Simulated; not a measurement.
**Nudged elastic band of C$_{2}$H$_{6}$BBr**

The run: nudged elastic band of C$_{2}$H$_{6}$BBr. Method and program: RKS PBE0-D4/def2-SVP.

One setting was made poor on purpose. It belongs to a series of runs on one base structure; here: band between the two ends.

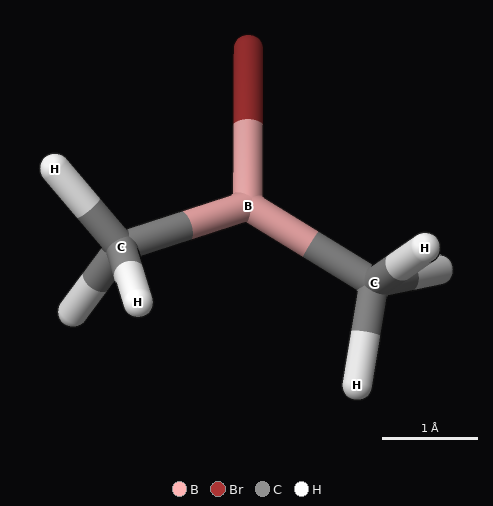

Figure 1. The structure as given in the input (stick view, seen at a tilt).

**The input**
```yaml
crystal:
  periodic: [false, false, false]
  atoms:
    - { symbol: B, position_ang: [-0.016756, -0.302789, -0.414084] }
    - { symbol: Br, position_ang: [-0.080834, -1.450768, -1.970168] }
    - { symbol: C, position_ang: [-0.041454, 1.243076, -0.636465] }
    - { symbol: H, position_ang: [0.316963, 1.569925, -1.62202] }
    - { symbol: C, position_ang: [0.055163, -0.978227, 0.992259] }
    - { symbol: H, position_ang: [-1.10164, 1.552574, -0.559486] }
    - { symbol: H, position_ang: [0.492648, 1.785124, 0.159734] }
    - { symbol: H, position_ang: [-0.390186, -1.981767, 1.037562] }
    - { symbol: H, position_ang: [1.131299, -1.096072, 1.226678] }
    - { symbol: H, position_ang: [-0.365202, -0.341076, 1.786092] }
basis:
  gaussian: { orbitals: def2-SVP }
hamiltonian:
  xc: pbe0
  dispersion: d4
neb:
  order_check: false
  images: 7
  f_tol: 0.03
  max_iterations: 60
  initial_path: linear
  final_atoms:
    - { symbol: B, position_ang: [-0.15020867, 0.29044224, 0.48787436] }
    - { symbol: Br, position_ang: [0.81358962, -0.68263235, -2.85793238] }
    - { symbol: C, position_ang: [-0.36672943, 1.41387617, -0.30977128] }
    - { symbol: H, position_ang: [0.30266593, 0.15660545, -1.75741421] }
    - { symbol: C, position_ang: [0.07364493, -0.99580162, 1.26709383] }
    - { symbol: H, position_ang: [-1.34954637, 1.64563076, -0.73411716] }
    - { symbol: H, position_ang: [0.40441416, 2.17591033, -0.4669225] }
    - { symbol: H, position_ang: [-0.9037009, -1.51044494, 1.31596922] }
    - { symbol: H, position_ang: [0.77459458, -1.67148896, 0.75227436] }
    - { symbol: H, position_ang: [0.40127714, -0.82209709, 2.30304776] }
```

Machine: 2 threads of Arm Neoverse V2, 24 GiB of memory available, shared host.

Command:
```bash
dft run input.yaml --threads 2 --pin off --max-ram 3072MiB --backend cpu --events-out ev --progress --plain --runs-dir out
```

**Log**
```
Engine: dft, aarch64-unknown-linux-gnu
Functional definition: PBE0
  parameter a = 0.25
  parameter kappa = 0.804
  parameter beta = 0.06672455060314922
  exchange = (1 - a)*pbe_x(kappa = kappa, mu = beta*pi^2/3) + a*exact_x
  correlation = pbe_c(beta = beta)
1152 factors; integrals over basis functions are off by at most 3.8e-4 eV
mean field evaluation 1: about -72866.7518 eV, gradient 5.4e1 eV
mean field evaluation 2: about -72864.8712 eV, gradient 5.8e1 eV
mean field evaluation 4: about -72873.7718 eV, gradient 2.4e0 eV
mean field evaluation 8: about -72873.8095 eV, gradient 4.9e-2 eV
mean field -72873.80950553 eV, -2678.0631036861 hartree, gradient 5.1e-5 eV, S^2 0.000000; 0 other end points of the search recorded, 0 dependent functions left out
the calculation of the forces begins
reference -72873.80953131 eV, -2678.0631046334 hartree; 29, 29 occupied and 75, 75 virtual orbitals, 1152 factors
1154 factors; integrals over basis functions are off by at most 7.2e-4 eV
mean field evaluation 16: about -72863.9217 eV, gradient 5.4e1 eV
mean field evaluation 32: about -72870.9746 eV, gradient 1.2e-5 eV
mean field -72870.97459048 eV, -2677.9589224796 hartree, gradient 1.2e-5 eV, S^2 0.000000; 0 other end points of the search recorded, 0 dependent functions left out
[... from here on the field's lines of each further geometry are left out, up to the last ...]
NEB iter   1: max|band force component| = 5.850e0 eV/Å  barrier→ = 4.3936 eV  barrier← = 1.5491 eV  Δτ_max = 0.2000 Å  (234 SCF iters)
NEB iter   2: max|band force component| = 2.066e0 eV/Å  barrier→ = 3.2798 eV  barrier← = 0.4352 eV  Δτ_max = 0.2000 Å  (200 SCF iters)
NEB iter   3: max|band force component| = 2.565e0 eV/Å  barrier→ = 3.0998 eV  barrier← = 0.2553 eV  Δτ_max = 0.1012 Å  (202 SCF iters)
NEB iter   4: max|band force component| = 5.506e-1 eV/Å  barrier→ = 3.0273 eV  barrier← = 0.1828 eV  CI = image 5  Δτ_max = 0.1939 Å  (204 SCF iters)
NEB iter   5: max|band force component| = 8.571e-1 eV/Å  barrier→ = 3.0906 eV  barrier← = 0.2461 eV  CI = image 5  Δτ_max = 0.1002 Å  (202 SCF iters)
NEB iter   6: max|band force component| = 6.092e-1 eV/Å  barrier→ = 3.0861 eV  barrier← = 0.2416 eV  CI = image 5  Δτ_max = 0.0781 Å  (199 SCF iters)
NEB iter   7: max|band force component| = 9.118e-2 eV/Å  barrier→ = 3.0835 eV  barrier← = 0.2390 eV  CI = image 5  Δτ_max = 0.0387 Å  (200 SCF iters)
NEB iter   8: max|band force component| = 8.289e-2 eV/Å  barrier→ = 3.0815 eV  barrier← = 0.2369 eV  CI = image 5  Δτ_max = 0.0337 Å  (198 SCF iters)
NEB iter   9: max|band force component| = 6.929e-2 eV/Å  barrier→ = 3.0805 eV  barrier← = 0.2359 eV  CI = image 5  Δτ_max = 0.0228 Å  (188 SCF iters)
NEB iter  10: max|band force component| = 5.442e-2 eV/Å  barrier→ = 3.0786 eV  barrier← = 0.2341 eV  CI = image 5  Δτ_max = 0.0248 Å  (206 SCF iters)
NEB iter  11: max|band force component| = 8.583e-2 eV/Å  barrier→ = 3.0766 eV  barrier← = 0.2321 eV  CI = image 5  Δτ_max = 0.0124 Å  (198 SCF iters)
NEB iter  12: max|band force component| = 5.528e-2 eV/Å  barrier→ = 3.0755 eV  barrier← = 0.2309 eV  CI = image 5  Δτ_max = 0.0124 Å  (197 SCF iters)
NEB iter  13: max|band force component| = 5.893e-2 eV/Å  barrier→ = 3.0744 eV  barrier← = 0.2299 eV  CI = image 5  Δτ_max = 0.0062 Å  (178 SCF iters)
NEB iter  14: max|band force component| = 5.273e-2 eV/Å  barrier→ = 3.0739 eV  barrier← = 0.2294 eV  CI = image 5  Δτ_max = 0.0124 Å  (159 SCF iters)
NEB iter  15: max|band force component| = 1.460e-1 eV/Å  barrier→ = 3.0729 eV  barrier← = 0.2284 eV  CI = image 5  Δτ_max = 0.0062 Å  (170 SCF iters)
NEB iter  16: max|band force component| = 5.463e-2 eV/Å  barrier→ = 3.0724 eV  barrier← = 0.2279 eV  CI = image 5  Δτ_max = 0.0124 Å  (161 SCF iters)
NEB iter  17: max|band force component| = 5.579e-2 eV/Å  barrier→ = 3.0714 eV  barrier← = 0.2269 eV  CI = image 5  Δτ_max = 0.0248 Å  (166 SCF iters)
NEB iter  18: max|band force component| = 5.716e-2 eV/Å  barrier→ = 3.0694 eV  barrier← = 0.2248 eV  CI = image 5  Δτ_max = 0.0248 Å  (192 SCF iters)
NEB iter  19: max|band force component| = 6.057e-2 eV/Å  barrier→ = 3.0672 eV  barrier← = 0.2227 eV  CI = image 5  Δτ_max = 0.0248 Å  (199 SCF iters)
NEB iter  20: max|band force component| = 8.919e-2 eV/Å  barrier→ = 3.0650 eV  barrier← = 0.2204 eV  CI = image 5  Δτ_max = 0.0124 Å  (197 SCF iters)
NEB iter  21: max|band force component| = 6.328e-2 eV/Å  barrier→ = 3.0638 eV  barrier← = 0.2193 eV  CI = image 5  Δτ_max = 0.0124 Å  (178 SCF iters)
NEB iter  22: max|band force component| = 6.454e-2 eV/Å  barrier→ = 3.0626 eV  barrier← = 0.2181 eV  CI = image 5  Δτ_max = 0.0248 Å  (161 SCF iters)
NEB iter  23: max|band force component| = 6.608e-2 eV/Å  barrier→ = 3.0603 eV  barrier← = 0.2157 eV  CI = image 5  Δτ_max = 0.0490 Å  (189 SCF iters)
NEB iter  24: max|band force component| = 2.096e-1 eV/Å  barrier→ = 3.0559 eV  barrier← = 0.2113 eV  CI = image 5  Δτ_max = 0.0249 Å  (204 SCF iters)
NEB iter  25: max|band force component| = 5.302e-2 eV/Å  barrier→ = 3.0538 eV  barrier← = 0.2093 eV  CI = image 5  Δτ_max = 0.0500 Å  (193 SCF iters)
NEB iter  26: max|band force component| = 5.709e-2 eV/Å  barrier→ = 3.0505 eV  barrier← = 0.2059 eV  CI = image 5  Δτ_max = 0.0249 Å  (205 SCF iters)
NEB iter  27: max|band force component| = 1.267e-1 eV/Å  barrier→ = 3.0493 eV  barrier← = 0.2048 eV  CI = image 5  Δτ_max = 0.0124 Å  (203 SCF iters)
NEB iter  28: max|band force component| = 6.256e-2 eV/Å  barrier→ = 3.0489 eV  barrier← = 0.2044 eV  CI = image 5  Δτ_max = 0.0249 Å  (175 SCF iters)
NEB iter  29: max|band force component| = 2.108e-1 eV/Å  barrier→ = 3.0486 eV  barrier← = 0.2041 eV  CI = image 5  Δτ_max = 0.0124 Å  (200 SCF iters)
NEB iter  30: max|band force component| = 6.025e-2 eV/Å  barrier→ = 3.0482 eV  barrier← = 0.2036 eV  CI = image 5  Δτ_max = 0.0248 Å  (188 SCF iters)
NEB iter  31: max|band force component| = 4.241e-2 eV/Å  barrier→ = 3.0480 eV  barrier← = 0.2035 eV  CI = image 5  Δτ_max = 0.0247 Å  (189 SCF iters)
NEB iter  32: max|band force component| = 8.382e-2 eV/Å  barrier→ = 3.0480 eV  barrier← = 0.2034 eV  CI = image 5  Δτ_max = 0.0125 Å  (169 SCF iters)
NEB iter  33: max|band force component| = 3.456e-2 eV/Å  barrier→ = 3.0479 eV  barrier← = 0.2034 eV  CI = image 5  Δτ_max = 0.0247 Å  (164 SCF iters)
NEB iter  34: max|band force component| = 9.950e-2 eV/Å  barrier→ = 3.0479 eV  barrier← = 0.2034 eV  CI = image 5  Δτ_max = 0.0125 Å  (157 SCF iters)
NEB iter  35: max|band force component| = 3.118e-2 eV/Å  barrier→ = 3.0479 eV  barrier← = 0.2034 eV  CI = image 5  Δτ_max = 0.0240 Å  (147 SCF iters)
NEB iter  36: max|band force component| = 5.222e-1 eV/Å  barrier→ = 3.0479 eV  barrier← = 0.2034 eV  CI = image 5  Δτ_max = 0.0120 Å  (156 SCF iters)
NEB iter  37: max|band force component| = 1.562e-1 eV/Å  barrier→ = 3.0479 eV  barrier← = 0.2034 eV  CI = image 5  Δτ_max = 0.0240 Å  (146 SCF iters)
NEB iter  38: max|band force component| = 5.690e-2 eV/Å  barrier→ = 3.0479 eV  barrier← = 0.2034 eV  CI = image 5  Δτ_max = 0.0486 Å  (157 SCF iters)
NEB iter  39: max|band force component| = 2.041e-1 eV/Å  barrier→ = 3.0479 eV  barrier← = 0.2034 eV  CI = image 5  Δτ_max = 0.0240 Å  (161 SCF iters)
NEB iter  40: max|band force component| = 2.911e-1 eV/Å  barrier→ = 3.0479 eV  barrier← = 0.2034 eV  CI = image 5  Δτ_max = 0.0121 Å  (157 SCF iters)
NEB iter  41: max|band force component| = 5.660e-2 eV/Å  barrier→ = 3.0479 eV  barrier← = 0.2034 eV  CI = image 5  Δτ_max = 0.0240 Å  (153 SCF iters)
NEB iter  42: max|band force component| = 1.755e-1 eV/Å  barrier→ = 3.0479 eV  barrier← = 0.2034 eV  CI = image 5  Δτ_max = 0.0121 Å  (155 SCF iters)
NEB iter  43: max|band force component| = 1.439e-1 eV/Å  barrier→ = 3.0479 eV  barrier← = 0.2034 eV  CI = image 5  Δτ_max = 0.0060 Å  (156 SCF iters)
the calculation of the forces begins
reference -72870.95571416 eV, -2677.9582287877 hartree; 29, 29 occupied and 75, 75 virtual orbitals, 1154 factors
1154 factors; integrals over basis functions are off by at most 1.2e-3 eV
mean field -72870.75043603 eV, -2677.9506849556 hartree, gradient 2.1e-5 eV, S^2 0.000000; 1 other end points of the search recorded, 0 dependent functions left out
the calculation of the forces begins
reference -72870.75046257 eV, -2677.9506859307 hartree; 29, 29 occupied and 75, 75 virtual orbitals, 1154 factors
NEB iter  44: max|band force component| = 2.338e-2 eV/Å  barrier→ = 3.0479 eV  barrier← = 0.2034 eV  CI = image 5  Δτ_max = 0.0000 Å  (326 SCF iters)
```

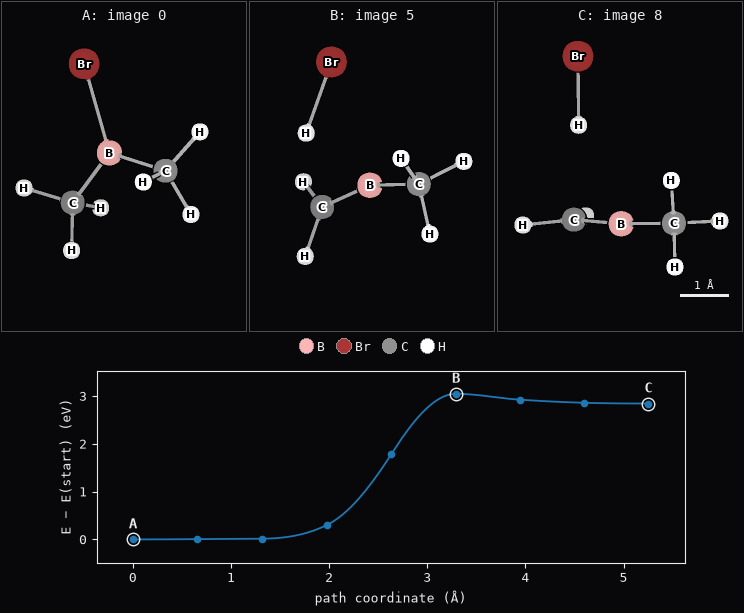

Figure 2. Images of the last band (counted from 0; ball-and-stick, seen at a tilt) above the energy along the path; the line is a cubic interpolation that uses the forces. The highest image is number 5, 3.048 eV above the start and 0.203 eV above the end (the climbing image); the end lies 2.845 eV above the start. The path is 5.25 Å long. The band converged in 44 iterations.

```
Total energy: -72870.91863051 eV, -2677.9568659884 hartree
Atom 0 at    -0.226028     0.108223     0.112104 Å, force     0.000012     0.000112    -0.000249 eV/Å
Atom 1 at     0.519811    -0.847859    -2.296679 Å, force     0.000022     0.000464     0.000381 eV/Å
Atom 2 at    -0.476782     1.415120    -0.368281 Å, force     0.001298     0.000146    -0.000789 eV/Å
Atom 3 at     0.581926     0.427960    -1.372869 Å, force     0.000246    -0.000657     0.000018 eV/Å
Atom 4 at     0.148276    -1.047786     1.042900 Å, force    -0.000273    -0.000131    -0.000057 eV/Å
Atom 5 at    -0.898219     1.696202    -1.334069 Å, force    -0.000959     0.000110     0.000585 eV/Å
Atom 6 at    -0.327758     2.243386     0.338461 Å, force    -0.000362    -0.000078     0.000033 eV/Å
Atom 7 at    -0.570033    -1.876575     0.945448 Å, force    -0.000006    -0.000041     0.000075 eV/Å
Atom 8 at     1.158027    -1.437835     0.850743 Å, force    -0.000010     0.000069     0.000009 eV/Å
Atom 9 at     0.090780    -0.680837     2.082347 Å, force     0.000033     0.000005    -0.000006 eV/Å
Dipole moment:    -0.010564     0.070695     0.497333 e Å
this run last wrote the band of iteration 44 to [file]
```

**The last band as extended XYZ (Å, eV, eV/Å)**
```
10
Properties=species:S:1:pos:R:3:forces:R:3 image=0 energy=-72873.96654
B    -0.0168   -0.3028   -0.4141   -0.0118   0.0033  -0.0058
Br   -0.0808   -1.4508   -1.9702    0.0012   0.0028   0.0001
C    -0.0415    1.2431   -0.6365    0.0124  -0.0138  -0.0034
H     0.3170    1.5699   -1.6220   -0.0004  -0.0008   0.0049
C     0.0552   -0.9782    0.9923    0.0095   0.0001   0.0053
H    -1.1016    1.5526   -0.5595   -0.0069   0.0013   0.0001
H     0.4926    1.7851    0.1597    0.0004   0.0059  -0.0001
H    -0.3902   -1.9818    1.0376    0.0050   0.0081  -0.0003
H     1.1313   -1.0961    1.2267   -0.0107  -0.0014   0.0005
H    -0.3652   -0.3411    1.7861    0.0013  -0.0054  -0.0012
10
Properties=species:S:1:pos:R:3:forces:R:3 image=1 energy=-72873.96035
B    -0.0606   -0.2899   -0.3876    0.0011  -0.0003  -0.0007
Br   -0.2152   -1.4070   -1.9632    0.0009  -0.0001  -0.0007
C    -0.0922    1.2574   -0.6058    0.0019  -0.0003  -0.0002
H     0.5719    1.5719   -1.4260   -0.0036  -0.0001  -0.0059
C     0.1158   -0.9978    0.9921   -0.0014  -0.0002  -0.0001
H    -1.1117    1.5398   -0.9264   -0.0019   0.0001   0.0073
H     0.1466    1.8316    0.3014    0.0082  -0.0006  -0.0007
H    -0.3223   -2.0038    1.0462    0.0025  -0.0024  -0.0017
H     1.2073   -1.1200    1.1367   -0.0007   0.0051   0.0036
H    -0.2397   -0.3821    1.8326   -0.0070  -0.0011  -0.0009
10
Properties=species:S:1:pos:R:3:forces:R:3 image=2 energy=-72873.95136
B    -0.0828   -0.2741   -0.3702    0.0015  -0.0023  -0.0036
Br   -0.2102   -1.3900   -1.9520   -0.0089  -0.0058   0.0001
C    -0.1717    1.2704   -0.5913    0.0041  -0.0011  -0.0010
H     0.7150    1.5939   -1.1654    0.0033   0.0103   0.0007
C     0.1704   -0.9980    0.9905   -0.0005   0.0003  -0.0015
H    -1.0375    1.5368   -1.2188    0.0012  -0.0012   0.0024
H    -0.2070    1.8497    0.3425    0.0004  -0.0068   0.0035
H    -0.4070   -1.9295    1.0900    0.0034  -0.0023  -0.0005
H     1.2338   -1.3029    1.0080    0.0016   0.0053   0.0039
H    -0.0029   -0.3564    1.8668   -0.0062   0.0036  -0.0041
10
Properties=species:S:1:pos:R:3:forces:R:3 image=3 energy=-72873.66653
B    -0.1345   -0.2002   -0.2681    0.1074  -0.2050  -0.2573
Br    0.0926   -1.1764   -1.9727   -0.2664  -0.2737   0.2327
C    -0.2869    1.3145   -0.5443    0.1494  -0.0639  -0.1003
H     0.6400    1.2999   -1.1507    0.2474   0.8287   0.0658
C     0.1716   -1.0270    1.0199   -0.0348  -0.0212  -0.0575
H    -1.0490    1.5953   -1.2852   -0.1002  -0.0978   0.0864
H    -0.2264    2.0528    0.2681   -0.0197  -0.2080   0.0485
H    -0.5258   -1.8801    1.0617    0.0080  -0.0527   0.0413
H     1.1707   -1.4763    0.8847   -0.0163  -0.0456   0.0773
H     0.1477   -0.5026    1.9867   -0.0748   0.1393  -0.1369
10
Properties=species:S:1:pos:R:3:forces:R:3 image=4 energy=-72872.18021
B    -0.1932   -0.0789   -0.1244    0.1530  -0.9966  -1.2665
Br    0.3315   -0.9709   -2.1194   -0.6468  -0.4883   0.9441
C    -0.3740    1.3572   -0.4715    0.5427  -0.2972  -0.5189
H     0.5243    0.8386   -1.1567   -0.1283   2.2597   1.2378
C     0.1684   -1.0327    1.0402   -0.0022   0.0202  -0.0564
H    -0.9631    1.6681   -1.3371   -0.2156  -0.0960  -0.0361
H    -0.2470    2.1682    0.2734    0.3041  -0.4255  -0.2463
H    -0.5441   -1.8742    0.9836    0.0674  -0.0658   0.0088
H     1.1678   -1.4528    0.8506   -0.0154  -0.0916   0.0692
H     0.1294   -0.6227    2.0613   -0.0589   0.1809  -0.1356
10
Properties=species:S:1:pos:R:3:forces:R:3 image=5 energy=-72870.91860
B    -0.2260    0.1082    0.1121    0.0000   0.0001  -0.0002
Br    0.5198   -0.8479   -2.2967    0.0000   0.0005   0.0004
C    -0.4768    1.4151   -0.3683    0.0013   0.0001  -0.0008
H     0.5819    0.4280   -1.3729    0.0002  -0.0007   0.0000
C     0.1483   -1.0478    1.0429   -0.0003  -0.0001  -0.0001
H    -0.8982    1.6962   -1.3341   -0.0010   0.0001   0.0006
H    -0.3278    2.2434    0.3385   -0.0004  -0.0001   0.0000
H    -0.5700   -1.8766    0.9454    0.0000   0.0000   0.0001
H     1.1580   -1.4378    0.8507    0.0000   0.0001   0.0000
H     0.0908   -0.6808    2.0823    0.0000   0.0000   0.0000
10
Properties=species:S:1:pos:R:3:forces:R:3 image=6 energy=-72871.04292
B    -0.2678    0.2304    0.3409   -0.0171   0.0066   0.0380
Br    0.8551   -0.8160   -2.5282    0.0599   0.0123  -0.0468
C    -0.5260    1.4417   -0.3020   -0.0101   0.0272   0.0014
H     0.6495    0.2762   -1.5598    0.0063  -0.0375  -0.0433
C     0.0943   -1.0323    1.1125   -0.0091   0.0172   0.0190
H    -1.0586    1.5849   -1.2453   -0.0453  -0.0382   0.0417
H    -0.2334    2.3659    0.2119    0.0364   0.0313  -0.0197
H    -0.6526   -1.8197    0.9196   -0.0133   0.0113  -0.0043
H     1.0909   -1.4230    0.8590   -0.0119  -0.0002  -0.0094
H     0.0486   -0.8081    2.1916    0.0043  -0.0301   0.0235
10
Properties=species:S:1:pos:R:3:forces:R:3 image=7 energy=-72871.10690
B    -0.2828    0.2713    0.4275   -0.0085   0.0145   0.0171
Br    1.1791   -0.7175   -2.5875    0.0241   0.0142  -0.0095
C    -0.5293    1.4220   -0.3198    0.0085  -0.0125  -0.0217
H     0.6079    0.2228   -1.6086   -0.0089  -0.0044  -0.0061
C     0.0404   -1.0057    1.1879    0.0022   0.0020   0.0085
H    -1.3155    1.4989   -1.0769   -0.0275  -0.0061   0.0216
H     0.0183    2.3493   -0.1178    0.0193   0.0023  -0.0240
H    -0.7118   -1.7626    0.9012   -0.0136   0.0174  -0.0111
H     1.0279   -1.4105    0.9170   -0.0030   0.0011   0.0067
H    -0.0341   -0.8680    2.2770    0.0074  -0.0286   0.0183
10
Properties=species:S:1:pos:R:3:forces:R:3 image=8 energy=-72871.12200
B    -0.2963    0.2485    0.4420   -0.0072   0.0206  -0.0092
Br    1.5000   -0.4628   -2.6137    0.0009  -0.0012   0.0017
C    -0.5265    1.3403   -0.3948    0.0135  -0.0051   0.0018
H     0.6348    0.2505   -1.6550   -0.0015  -0.0058   0.0011
C    -0.0277   -1.0020    1.2640    0.0026  -0.0096   0.0014
H    -1.4227    1.4155   -1.0200    0.0009   0.0052   0.0046
H     0.1205    2.2243   -0.3928   -0.0119  -0.0047   0.0016
H    -0.8922   -1.6738    1.1101    0.0017  -0.0026  -0.0052
H     0.8696   -1.5375    0.9162   -0.0028   0.0005   0.0042
H     0.0405   -0.8029    2.3441    0.0038   0.0027  -0.0022
```

**Key numbers**

- outcome: converged
- barrier, forward: 3.048 eV
- barrier, backward: 0.203 eV
- wall time: 10 min (CPU time 20 min)
- peak memory: 0.23 GiB

**Remarks**

A deliberately poor setting: straight start. The order of the saddle point was not checked.
